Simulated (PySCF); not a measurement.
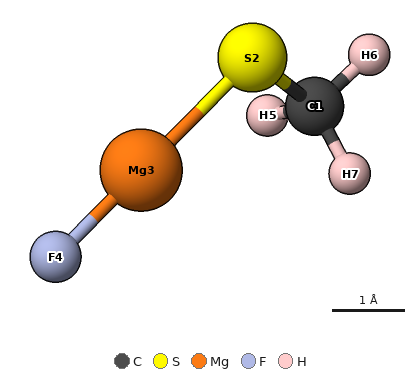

**Figure 1.** The structure (ball-and-stick view, seen at a tilt; atoms are numbered from 1 in the order of the input). Sticks mark near contacts. Bond lengths as drawn: C–H 1.09 Å, C–S 1.83 Å, F–Mg 1.75 Å and Mg–S 2.28 Å.

# CH₃FMgS: energy and gradient calculation

The run: energy and gradient calculation of CH₃FMgS, SMILES C[S][Mg][F]. Method and program: HF/def2-SVP, RHF (PySCF 2.14.0).

The geometry comes from this level: PBE0-D4/def2-TZVP. Figures and captions count atoms from 1; the log counts them from 0 in places.

## Output
```
PySCF version 2.14.0

[INPUT] num. atoms = 7
[INPUT] num. electrons = 46
[INPUT] charge = 0
[INPUT] spin (= nelec alpha-beta = 2S) = 0
[INPUT] symmetry False subgroup None
[INPUT] Mole.unit = bohr
[INPUT] Symbol           X                Y                Z      unit          X                Y                Z       unit  Magmom
[INPUT]  1 C     -0.518399987842   1.063300112053  -0.200599967938 AA   -0.979634000000   2.009346000000  -0.379079000000 Bohr   0.0
[INPUT]  2 S      0.436899818057   0.356000264406   1.188100207122 AA    0.825621000000   0.672743000000   2.245184000000 Bohr   0.0
[INPUT]  3 Mg     0.928500155230  -1.751199793971   0.484099779385 AA    1.754611000000  -3.309288000000   0.914816000000 Bohr   0.0
[INPUT]  4 F      1.306599918318  -3.373199913542  -0.058600025983 AA    2.469116000000  -6.374424000000  -0.110738000000 Bohr   0.0
[INPUT]  5 H     -1.441799933113   0.513999879334  -0.381999799133 AA   -2.724607000000   0.971319000000  -0.721875000000 Bohr   0.0
[INPUT]  6 H     -0.779999800415   2.081500037951   0.086599850567 AA   -1.473986000000   3.933465000000   0.163650000000 Bohr   0.0
[INPUT]  7 H      0.068299844259   1.109599942945  -1.117500029527 AA    0.129068000000   2.096840000000  -2.111769000000 Bohr   0.0

nuclear repulsion = 169.872987281892
number of shells = 37
number of NR pGTOs = 141
number of NR cGTOs = 79
basis = def2-svp
ecp = {}

******** <class 'pyscf.scf.hf.RHF'> ********
method = RHF
initial guess = minao
damping factor = 0
level_shift factor = 0
DIIS = <class 'pyscf.scf.diis.CDIIS'>
diis_start_cycle = 1
diis_space = 8
diis_damp = 0
SCF conv_tol = 1e-10
SCF conv_tol_grad = None
SCF max_cycles = 50
direct_scf = True
direct_scf_tol = 1e-13
Set gradient conv threshold to 1e-05
Initial guess from minao.
init E= -735.894746823798
  HOMO = -0.286807259694221  LUMO = -0.0799473799083272  gap/eV = 5.62894
cycle= 1 E= -735.894215814138  delta_E= 0.000531  |g|= 0.627  |ddm|= 2.61
  HOMO = -0.349196725958163  LUMO = 0.0247841713902504  gap/eV = 10.17654
cycle= 2 E= -735.95933470374  delta_E= -0.0651  |g|= 0.415  |ddm|= 0.747
  HOMO = -0.350653763822875  LUMO = 0.027410043431634  gap/eV = 10.28764
cycle= 3 E= -735.98845393154  delta_E= -0.0291  |g|= 0.0411  |ddm|= 0.256
  HOMO = -0.348642066873424  LUMO = 0.0299973307241803  gap/eV = 10.30330
cycle= 4 E= -735.989604087412  delta_E= -0.00115  |g|= 0.0139  |ddm|= 0.0815
  HOMO = -0.34646531513365  LUMO = 0.0292410296751831  gap/eV = 10.22349
cycle= 5 E= -735.989740292482  delta_E= -0.000136  |g|= 0.00515  |ddm|= 0.0267
  HOMO = -0.346338359520923  LUMO = 0.0287401063597388  gap/eV = 10.20640
cycle= 6 E= -735.989771681217  delta_E= -3.14e-05  |g|= 0.00165  |ddm|= 0.0159
  HOMO = -0.346268967679669  LUMO = 0.0286799693847017  gap/eV = 10.20288
cycle= 7 E= -735.989775229632  delta_E= -3.55e-06  |g|= 0.000433  |ddm|= 0.00649
  HOMO = -0.346185488929304  LUMO = 0.0286408384225925  gap/eV = 10.19954
cycle= 8 E= -735.989775416879  delta_E= -1.87e-07  |g|= 0.000112  |ddm|= 0.00152
  HOMO = -0.346209444283647  LUMO = 0.0286406039414624  gap/eV = 10.20019
cycle= 9 E= -735.989775425882  delta_E= -9e-09  |g|= 3.33e-05  |ddm|= 0.000311
  HOMO = -0.346197980530815  LUMO = 0.0286429247604398  gap/eV = 10.19994
cycle= 10 E= -735.989775426814  delta_E= -9.32e-10  |g|= 1.02e-05  |ddm|= 9.33e-05
  HOMO = -0.346198363070612  LUMO = 0.0286426900617101  gap/eV = 10.19994
cycle= 11 E= -735.989775426902  delta_E= -8.73e-11  |g|= 2.78e-06  |ddm|= 3.2e-05
  HOMO = -0.346198130432997  LUMO = 0.0286428106392336  gap/eV = 10.19994
```

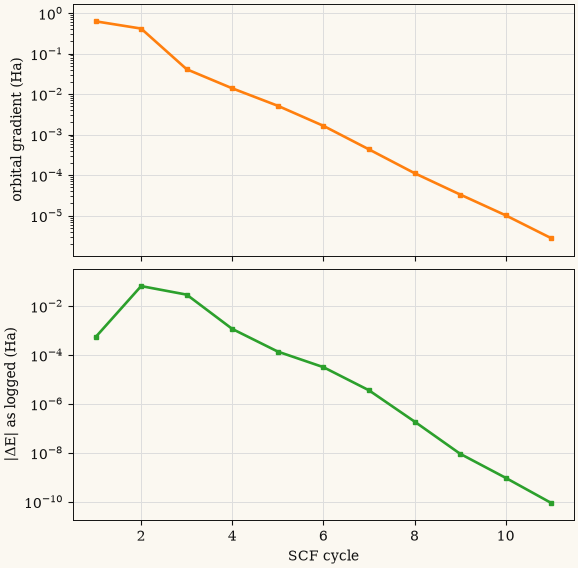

**Figure 2.** Convergence of the self-consistent field: orbital gradient and size of the energy change against the SCF cycle. The residual falls at every step.

```
Extra cycle  E= -735.989775426903  delta_E= -1.14e-12  |g|= 1.7e-06  |ddm|= 4.67e-06
converged SCF energy = -735.989775426903
total energy: -735.98977543 hartree

******** <class 'pyscf.grad.rhf.Gradients'> for <class 'pyscf.scf.hf.RHF'> ********
unit = Eh/Bohr
--------------- RHF gradients ---------------
         x                y                z
0 C     0.0029682523    -0.0046452047     0.0021997910
1 S    -0.0011014679    -0.0024712127    -0.0042815263
2 Mg    -0.0026840639     0.0089804123     0.0017876714
3 F     0.0006636808    -0.0026389686    -0.0007831695
4 H    -0.0007870523    -0.0005211191     0.0002223417
5 H     0.0001869497     0.0011929203     0.0013334097
6 H     0.0007537013     0.0001031724    -0.0004785179
----------------------------------------------
Dipole moment(X, Y, Z, Debye): -0.90470,  1.26162, -0.83326
 ** Mulliken pop  **
pop of  0 C 1s            1.98920
pop of  0 C 2s            0.85622
pop of  0 C 3s            0.25387
pop of  0 C 2px           0.67108
pop of  0 C 2py           0.68480
pop of  0 C 2pz           0.64458
pop of  0 C 3px           0.31280
pop of  0 C 3py           0.34395
pop of  0 C 3pz           0.29616
pop of  0 C 3dxy          0.00743
pop of  0 C 3dyz          0.00487
pop of  0 C 3dz^2         0.00875
pop of  0 C 3dxz          0.01036
pop of  0 C 3dx2-y2       0.00705
pop of  1 S 1s            1.99944
pop of  1 S 2s            1.99103
pop of  1 S 3s            1.13850
pop of  1 S 4s            0.75413
pop of  1 S 2px           1.98041
pop of  1 S 2py           1.97950
pop of  1 S 2pz           1.97898
pop of  1 S 3px           0.61132
pop of  1 S 3py           0.57681
pop of  1 S 3pz           0.56044
pop of  1 S 4px           1.00553
pop of  1 S 4py           0.97566
pop of  1 S 4pz           0.88033
pop of  1 S 3dxy          0.00556
pop of  1 S 3dyz          0.01147
pop of  1 S 3dz^2         0.01187
pop of  1 S 3dxz          0.01789
pop of  1 S 3dx2-y2       0.00671
pop of  2 Mg 1s           1.99949
pop of  2 Mg 2s           1.99214
pop of  2 Mg 3s           0.34440
pop of  2 Mg 4s          -0.02403
pop of  2 Mg 2px          1.99631
pop of  2 Mg 2py          2.00181
pop of  2 Mg 2pz          1.99632
pop of  2 Mg 3px          0.05740
pop of  2 Mg 3py          0.18584
pop of  2 Mg 3pz          0.05325
pop of  2 Mg 4px          0.07269
pop of  2 Mg 4py          0.02629
pop of  2 Mg 4pz          0.04175
pop of  2 Mg 3dxy         0.08848
pop of  2 Mg 3dyz         0.06608
pop of  2 Mg 3dz^2        0.02320
pop of  2 Mg 3dxz         0.01966
pop of  2 Mg 3dx2-y2      0.04575
pop of  3 F 1s            1.99135
pop of  3 F 2s            1.09750
pop of  3 F 3s            0.87024
pop of  3 F 2px           1.11056
pop of  3 F 2py           1.09885
pop of  3 F 2pz           1.10863
pop of  3 F 3px           0.78561
pop of  3 F 3py           0.79121
pop of  3 F 3pz           0.78366
pop of  3 F 3dxy          0.00047
pop of  3 F 3dyz          0.00051
pop of  3 F 3dz^2         0.00023
pop of  3 F 3dxz          0.00007
pop of  3 F 3dx2-y2       0.00051
pop of  4 H 1s            0.75433
pop of  4 H 2s            0.15732
pop of  4 H 2px           0.01423
pop of  4 H 2py           0.00734
pop of  4 H 2pz           0.00385
pop of  5 H 1s            0.74763
pop of  5 H 2s            0.14955
pop of  5 H 2px           0.00454
pop of  5 H 2py           0.01668
pop of  5 H 2pz           0.00443
pop of  6 H 1s            0.75441
pop of  6 H 2s            0.15733
pop of  6 H 2px           0.00803
pop of  6 H 2py           0.00390
pop of  6 H 2pz           0.01350
 ** Mulliken atomic charges  **
charge of    0C =     -0.09110
charge of    1S =     -0.48558
charge of    2Mg =      1.01316
charge of    3F =     -0.63940
charge of    4H =      0.06292
charge of    5H =      0.07717
charge of    6H =      0.06283
```

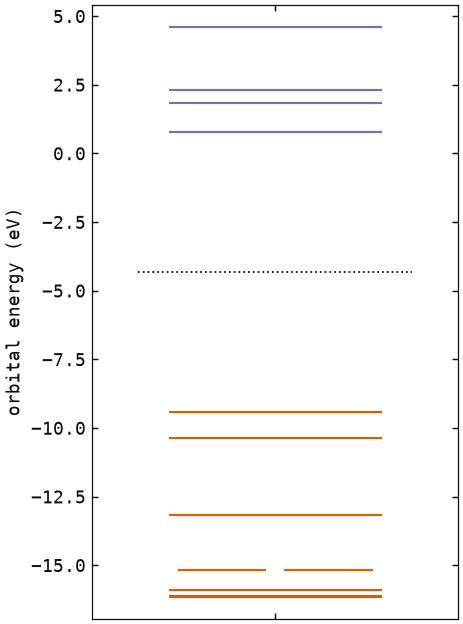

**Figure 3.** Orbital energies near the frontier; the dotted line parts filled from empty levels, and levels within 0.02 eV of each other stand side by side. Highest filled −9.42 eV, lowest empty 0.78 eV, 10.20 eV apart.

This output came from the following input.

## Input (calc.py)
```python
import pyscf.grad
from pyscf import gto, scf

mol = gto.Mole()
mol.atom = '''
C     -0.979634     2.009346    -0.379079
S      0.825621     0.672743     2.245184
Mg     1.754611    -3.309288     0.914816
F      2.469116    -6.374424    -0.110738
H     -2.724607     0.971319    -0.721875
H     -1.473986     3.933465     0.163650
H      0.129068     2.096840    -2.111769
'''
mol.verbose = 4
mol.unit = 'bohr'
mol.basis = 'def2-svp'
mol.max_memory = 1860
mol.charge = 0
mol.build()

mf = scf.RHF(mol)
mf.conv_tol = 1e-10
mf.kernel()
if not mf.converged:
    mf = mf.newton().run(mf.mo_coeff, mf.mo_occ)

etot = mf.e_tot
print(f'total energy: {etot:.8f} hartree')
grad = mf.Gradients().kernel()
dip = mf.dip_moment()
pop, q = mf.mulliken_pop()
```

Launch command:
```bash
OMP_NUM_THREADS=1 python calc.py
```

## Summary

```csv
quantity,value
outcome,converged
total energy,−735.989775 hartree
basis functions,79
largest force,0.491 eV/Å
HOMO,−9.42 eV
LUMO,0.78 eV
dipole moment,1.76 D
hardware,"1 thread of Intel Xeon @ 2.50GHz (Skylake/Cascade Lake), 189 GiB of memory available, shared host"
wall time,10 s
peak memory,0.15 GiB
```
